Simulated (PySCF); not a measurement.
**Property calculation, with input and output: SiCl2F (part 2 of 2)**

SiCl2F, multiplicity 2; PBE/aug-cc-pVDZ, UKS (PySCF 2.14.0). The geometry comes from this level: GFN2-xTB.

Geometry of the input (Å):
```
F  1.1883  -0.3765  0.9072
Si 0.0629  -0.4222  -0.2556
Cl -1.6864  -0.3992  0.7317
Cl 0.4352  1.1979  -1.3833
```

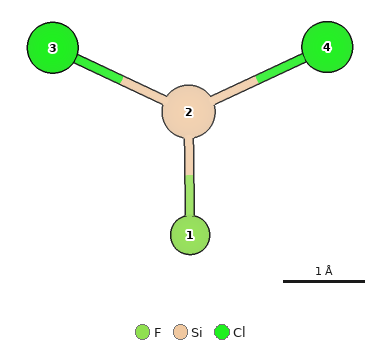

**Figure 1.** The structure as given in the input (ball-and-stick view, seen on its broad side; atoms are numbered from 1 in the order of the input).

Output, continued:
```
MO #85  energy= 1.14175146890988   | 1.14847998292476   occ= 0 | 0
MO #86  energy= 1.15991320039966   | 1.16803888114098   occ= 0 | 0
MO #87  energy= 1.16518900496746   | 1.17185724774126   occ= 0 | 0
MO #88  energy= 1.20147677712277   | 1.20539354367905   occ= 0 | 0
MO #89  energy= 1.22902414341246   | 1.23294318781264   occ= 0 | 0
MO #90  energy= 1.23223754552677   | 1.23493345843007   occ= 0 | 0
MO #91  energy= 1.26926323849208   | 1.27417794928334   occ= 0 | 0
MO #92  energy= 1.29832532122703   | 1.30047097408177   occ= 0 | 0
MO #93  energy= 1.34928402881561   | 1.35365316367199   occ= 0 | 0
MO #94  energy= 1.37336780862019   | 1.37885072159088   occ= 0 | 0
MO #95  energy= 1.401333313518     | 1.41001314051626   occ= 0 | 0
MO #96  energy= 1.47112732394966   | 1.47759805949781   occ= 0 | 0
MO #97  energy= 1.6524859000266    | 1.65452231821013   occ= 0 | 0
MO #98  energy= 1.79459022410496   | 1.79850749834439   occ= 0 | 0
MO #99  energy= 2.54628718386691   | 2.55414003656819   occ= 0 | 0
MO #100 energy= 4.32245876794611   | 4.32552050585855   occ= 0 | 0
MO #101 energy= 4.32678967397887   | 4.33062025821248   occ= 0 | 0
MO #102 energy= 4.40305306995495   | 4.4084687955404    occ= 0 | 0
MO #103 energy= 4.44495220138535   | 4.44715384639817   occ= 0 | 0
MO #104 energy= 4.50254842768445   | 4.50716932903402   occ= 0 | 0

To work with the spin densities directly, `use mulliken_meta_spin()` only printing them here.

 ** Mulliken spin pop alpha/beta on meta-lowdin orthogonal AOs **
 ** Mulliken Spin Density (per AO)  **
spin_pop of  0 F 1s       -0.00000
spin_pop of  0 F 2s        0.00175
spin_pop of  0 F 3s        0.00015
spin_pop of  0 F 4s        0.00069
spin_pop of  0 F 2px       0.00140
spin_pop of  0 F 2py       0.02313
spin_pop of  0 F 2pz       0.02475
spin_pop of  0 F 3px       0.00001
spin_pop of  0 F 3py       0.00159
spin_pop of  0 F 3pz       0.00061
spin_pop of  0 F 4px       0.00005
spin_pop of  0 F 4py      -0.00001
spin_pop of  0 F 4pz      -0.00001
spin_pop of  0 F 3dxy      0.00002
spin_pop of  0 F 3dyz     -0.00002
spin_pop of  0 F 3dz^2     0.00001
spin_pop of  0 F 3dxz      0.00004
spin_pop of  0 F 3dx2-y2    0.00002
spin_pop of  0 F 4dxy      0.00010
spin_pop of  0 F 4dyz     -0.00000
spin_pop of  0 F 4dz^2     0.00006
spin_pop of  0 F 4dxz      0.00004
spin_pop of  0 F 4dx2-y2    0.00002
spin_pop of  1 Si 1s        0.00000
spin_pop of  1 Si 2s        0.00000
spin_pop of  1 Si 3s        0.33140
spin_pop of  1 Si 4s        0.00544
spin_pop of  1 Si 5s       -0.00004
spin_pop of  1 Si 2px      -0.00000
spin_pop of  1 Si 2py       0.00000
spin_pop of  1 Si 2pz       0.00000
spin_pop of  1 Si 3px       0.00976
spin_pop of  1 Si 3py       0.27320
spin_pop of  1 Si 3pz       0.11476
spin_pop of  1 Si 4px       0.00010
spin_pop of  1 Si 4py       0.00037
spin_pop of  1 Si 4pz       0.00030
spin_pop of  1 Si 5px       0.00001
spin_pop of  1 Si 5py      -0.00002
spin_pop of  1 Si 5pz       0.00000
spin_pop of  1 Si 3dxy      0.00009
spin_pop of  1 Si 3dyz      0.00498
spin_pop of  1 Si 3dz^2     0.00027
spin_pop of  1 Si 3dxz      0.00014
spin_pop of  1 Si 3dx2-y2    0.00226
spin_pop of  1 Si 4dxy      0.00005
spin_pop of  1 Si 4dyz     -0.00011
spin_pop of  1 Si 4dz^2     0.00005
spin_pop of  1 Si 4dxz     -0.00002
spin_pop of  1 Si 4dx2-y2   -0.00004
spin_pop of  2 Cl 1s        0.00000
spin_pop of  2 Cl 2s       -0.00000
spin_pop of  2 Cl 3s        0.00142
spin_pop of  2 Cl 4s        0.00053
spin_pop of  2 Cl 5s        0.00085
spin_pop of  2 Cl 2px       0.00000
spin_pop of  2 Cl 2py       0.00000
spin_pop of  2 Cl 2pz       0.00000
spin_pop of  2 Cl 3px       0.02666
spin_pop of  2 Cl 3py       0.03167
spin_pop of  2 Cl 3pz       0.03840
spin_pop of  2 Cl 4px       0.00012
spin_pop of  2 Cl 4py       0.00120
spin_pop of  2 Cl 4pz       0.00042
spin_pop of  2 Cl 5px       0.00023
spin_pop of  2 Cl 5py      -0.00001
spin_pop of  2 Cl 5pz       0.00005
spin_pop of  2 Cl 3dxy     -0.00016
spin_pop of  2 Cl 3dyz      0.00011
spin_pop of  2 Cl 3dz^2    -0.00000
spin_pop of  2 Cl 3dxz     -0.00027
spin_pop of  2 Cl 3dx2-y2    0.00001
spin_pop of  2 Cl 4dxy      0.00007
spin_pop of  2 Cl 4dyz     -0.00001
spin_pop of  2 Cl 4dz^2     0.00001
spin_pop of  2 Cl 4dxz      0.00002
spin_pop of  2 Cl 4dx2-y2    0.00002
spin_pop of  3 Cl 1s        0.00000
spin_pop of  3 Cl 2s       -0.00000
spin_pop of  3 Cl 3s        0.00142
spin_pop of  3 Cl 4s        0.00053
spin_pop of  3 Cl 5s        0.00085
spin_pop of  3 Cl 2px      -0.00000
spin_pop of  3 Cl 2py       0.00001
spin_pop of  3 Cl 2pz      -0.00000
spin_pop of  3 Cl 3px      -0.00230
spin_pop of  3 Cl 3py       0.09922
spin_pop of  3 Cl 3pz      -0.00021
spin_pop of  3 Cl 4px       0.00007
spin_pop of  3 Cl 4py       0.00078
spin_pop of  3 Cl 4pz       0.00089
spin_pop of  3 Cl 5px      -0.00001
spin_pop of  3 Cl 5py       0.00016
spin_pop of  3 Cl 5pz       0.00011
spin_pop of  3 Cl 3dxy      0.00000
spin_pop of  3 Cl 3dyz      0.00010
spin_pop of  3 Cl 3dz^2    -0.00019
spin_pop of  3 Cl 3dxz     -0.00002
spin_pop of  3 Cl 3dx2-y2   -0.00020
spin_pop of  3 Cl 4dxy     -0.00002
spin_pop of  3 Cl 4dyz      0.00004
spin_pop of  3 Cl 4dz^2     0.00012
spin_pop of  3 Cl 4dxz      0.00000
spin_pop of  3 Cl 4dx2-y2   -0.00003
 ** Mulliken Spin Density (per atom)  **
spin density of  0 F =      0.05438
spin density of  1 Si =      0.74296
spin density of  2 Cl =      0.10134
spin density of  3 Cl =      0.10131
 ** Mulliken pop alpha/beta on meta-lowdin orthogonal AOs **
 ** Mulliken pop       alpha | beta **
pop of  0 F 1s        0.99998 | 0.99998
pop of  0 F 2s        0.92966 | 0.92791
pop of  0 F 3s        0.00172 | 0.00157
pop of  0 F 4s        0.00130 | 0.00061
pop of  0 F 2px       0.92265 | 0.92125
pop of  0 F 2py       0.96467 | 0.94154
pop of  0 F 2pz       0.92624 | 0.90149
pop of  0 F 3px       0.00118 | 0.00117
pop of  0 F 3py       0.00289 | 0.00131
pop of  0 F 3pz       0.00154 | 0.00093
pop of  0 F 4px       0.00079 | 0.00074
pop of  0 F 4py       0.00060 | 0.00061
pop of  0 F 4pz       0.00086 | 0.00087
pop of  0 F 3dxy      0.00067 | 0.00065
pop of  0 F 3dyz      0.00066 | 0.00068
pop of  0 F 3dz^2     0.00120 | 0.00118
pop of  0 F 3dxz      0.00221 | 0.00217
pop of  0 F 3dx2-y2    0.00083 | 0.00081
pop of  0 F 4dxy      0.00043 | 0.00034
pop of  0 F 4dyz      0.00036 | 0.00037
pop of  0 F 4dz^2     0.00066 | 0.00060
pop of  0 F 4dxz      0.00110 | 0.00106
pop of  0 F 4dx2-y2    0.00044 | 0.00042
pop of  1 Si 1s        1.00000 | 1.00000
pop of  1 Si 2s        0.99987 | 0.99987
pop of  1 Si 3s        0.74173 | 0.41033
pop of  1 Si 4s        0.01051 | 0.00507
pop of  1 Si 5s        0.00061 | 0.00065
pop of  1 Si 2px       0.99992 | 0.99993
pop of  1 Si 2py       0.99993 | 0.99993
pop of  1 Si 2pz       0.99993 | 0.99993
pop of  1 Si 3px       0.26613 | 0.25637
pop of  1 Si 3py       0.49061 | 0.21741
pop of  1 Si 3pz       0.35510 | 0.24035
pop of  1 Si 4px       0.00692 | 0.00682
pop of  1 Si 4py       0.00499 | 0.00462
pop of  1 Si 4pz       0.00607 | 0.00577
pop of  1 Si 5px       0.00074 | 0.00073
pop of  1 Si 5py       0.00039 | 0.00041
pop of  1 Si 5pz       0.00058 | 0.00058
pop of  1 Si 3dxy      0.00654 | 0.00645
pop of  1 Si 3dyz      0.01084 | 0.00586
pop of  1 Si 3dz^2     0.00652 | 0.00625
pop of  1 Si 3dxz      0.00550 | 0.00536
pop of  1 Si 3dx2-y2    0.00824 | 0.00597
pop of  1 Si 4dxy      0.00092 | 0.00087
pop of  1 Si 4dyz      0.00066 | 0.00077
pop of  1 Si 4dz^2     0.00097 | 0.00092
pop of  1 Si 4dxz      0.00092 | 0.00094
pop of  1 Si 4dx2-y2    0.00084 | 0.00088
pop of  2 Cl 1s        1.00000 | 1.00000
pop of  2 Cl 2s        0.99988 | 0.99988
pop of  2 Cl 3s        0.92800 | 0.92657
pop of  2 Cl 4s        0.00185 | 0.00133
pop of  2 Cl 5s        0.00133 | 0.00049
pop of  2 Cl 2px       0.99996 | 0.99996
pop of  2 Cl 2py       0.99997 | 0.99996
pop of  2 Cl 2pz       0.99996 | 0.99996
pop of  2 Cl 3px       0.83218 | 0.80552
pop of  2 Cl 3py       0.95940 | 0.92774
pop of  2 Cl 3pz       0.91527 | 0.87687
pop of  2 Cl 4px       0.00159 | 0.00147
pop of  2 Cl 4py       0.00191 | 0.00071
pop of  2 Cl 4pz       0.00148 | 0.00106
pop of  2 Cl 5px       0.00044 | 0.00022
pop of  2 Cl 5py       0.00036 | 0.00037
pop of  2 Cl 5pz       0.00036 | 0.00031
pop of  2 Cl 3dxy      0.00171 | 0.00186
pop of  2 Cl 3dyz      0.00080 | 0.00070
pop of  2 Cl 3dz^2     0.00145 | 0.00146
pop of  2 Cl 3dxz      0.00353 | 0.00380
pop of  2 Cl 3dx2-y2    0.00267 | 0.00266
pop of  2 Cl 4dxy      0.00038 | 0.00031
pop of  2 Cl 4dyz      0.00020 | 0.00020
pop of  2 Cl 4dz^2     0.00030 | 0.00029
pop of  2 Cl 4dxz      0.00039 | 0.00036
pop of  2 Cl 4dx2-y2    0.00033 | 0.00032
pop of  3 Cl 1s        1.00000 | 1.00000
pop of  3 Cl 2s        0.99988 | 0.99988
pop of  3 Cl 3s        0.92798 | 0.92656
pop of  3 Cl 4s        0.00185 | 0.00133
pop of  3 Cl 5s        0.00133 | 0.00049
pop of  3 Cl 2px       0.99997 | 0.99997
pop of  3 Cl 2py       0.99996 | 0.99995
pop of  3 Cl 2pz       0.99996 | 0.99996
pop of  3 Cl 3px       0.94003 | 0.94233
pop of  3 Cl 3py       0.86828 | 0.76906
pop of  3 Cl 3pz       0.89853 | 0.89874
pop of  3 Cl 4px       0.00104 | 0.00097
pop of  3 Cl 4py       0.00217 | 0.00139
pop of  3 Cl 4pz       0.00177 | 0.00088
pop of  3 Cl 5px       0.00037 | 0.00037
pop of  3 Cl 5py       0.00041 | 0.00025
pop of  3 Cl 5pz       0.00038 | 0.00028
pop of  3 Cl 3dxy      0.00176 | 0.00176
pop of  3 Cl 3dyz      0.00365 | 0.00355
pop of  3 Cl 3dz^2     0.00146 | 0.00165
pop of  3 Cl 3dxz      0.00096 | 0.00098
pop of  3 Cl 3dx2-y2    0.00233 | 0.00253
pop of  3 Cl 4dxy      0.00030 | 0.00032
pop of  3 Cl 4dyz      0.00043 | 0.00039
pop of  3 Cl 4dz^2     0.00037 | 0.00025
pop of  3 Cl 4dxz      0.00022 | 0.00022
pop of  3 Cl 4dx2-y2    0.00027 | 0.00030
In total            29.00000 | 28.00000
 ** Mulliken atomic charges   ( Nelec_alpha | Nelec_beta ) **
charge of  0F =     -0.47094  (     4.76266      4.70828 )
charge of  1Si =      0.89102  (     6.92597      6.18301 )
charge of  2Cl =     -0.21005  (     8.65570      8.55435 )
charge of  3Cl =     -0.21003  (     8.65567      8.55436 )
Dipole moment(X, Y, Z, Debye): -0.46616, -0.37000, -0.74663
Traceless quadrupole moment (Debye*A):
```

Summary:

| quantity | value |
| --- | --- |
| outcome | converged |
| total energy | −1309.248982 hartree |
| basis functions | 104 |
| ⟨S²⟩ | 0.752 |
| dipole moment | 0.95 D |
| wall time | 19 s |
| peak memory | 0.54 GiB |

Remarks:

Also noted for this run: the logged alpha LUMO, the gap or both are in doubt.

Hardware used: one thread of Intel Xeon Platinum 8175M (Skylake/Cascade Lake). The host was shared with other jobs.
